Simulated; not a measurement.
# The crystal structure of YI₃

YI₃, orthorhombic, space group Imma (No. 74), with a = 8.298 Å, b = 10.929 Å and c = 7.568 Å. This is the relaxed structure, by LDA.

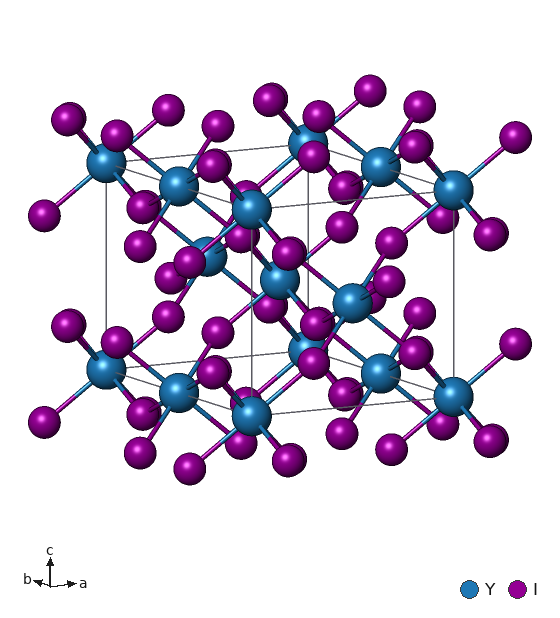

Thin lines mark the conventional cell. Atoms beyond the cell are drawn where they complete the neighbours of those inside.

Around each Y lie six I, at the corners of an octahedron, 2.94–2.99 Å away. The YI₆ octahedra share corners with one another. Each I is bound to two Y. Taken together, the bonds run through the whole crystal in three dimensions.

The conventional cell holds 4 formula units in 686.4 Å³, which makes a density of 4.54 g/cm³. This arrangement was built for the calculation; it isn't taken from a measured crystal.

Cost of the run (cell relaxation, LDA, YI3, 8 atoms, k-mesh 6×6×6, cutoff 420 eV): 62 s of wall time on 4 threads of Arm Neoverse V2, shared host.
